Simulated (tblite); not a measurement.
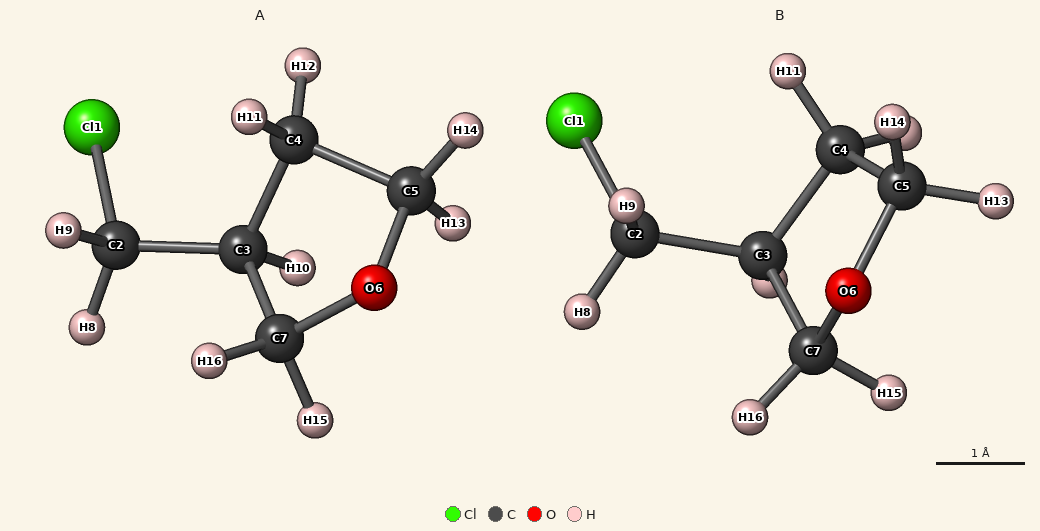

Two geometries of C$_{5}$H$_{9}$ClO, drawn at one scale. One is the start of a relaxation, the other its converged end. The picture is a ball-and-stick view, seen at a tilt.

Computed with tblite, GFN2-xTB geometry optimisation, gas phase. 

Q: Which one is relaxed?

A: Structure B is the relaxed one. The largest move after the best rigid fit is that of H11, 1.42 Å. Largest moves by element: H 1.42 Å, Cl 0.70 Å, C 0.58 Å, O 0.54 Å. Some distances before and after: C2–C3 1.479 → 1.522 Å, C5–O6 1.376 → 1.414 Å, C3–C4 1.511 → 1.539 Å, C2–H9 1.117 → 1.090 Å. Bond angles that change, for instance: O6–C5–H14 115.1° → 107.4°, C5–C4–H11 104.3° → 111.6°, C4–C3–H10 105.6° → 112.2°. Groups turn about C3–C4 by about 65°, C3–C7 by about 60°, C4–C5 by about 50°. After 123 geometry steps the energy has fallen by 44.0 kJ/mol.

Timing: the GFN2-xTB geometry optimisation behind this (16 atoms in its input) took 0.78 s on one thread of Arm Neoverse V1, with a peak memory of 0.18 GiB. The host was shared, so the time is rough.
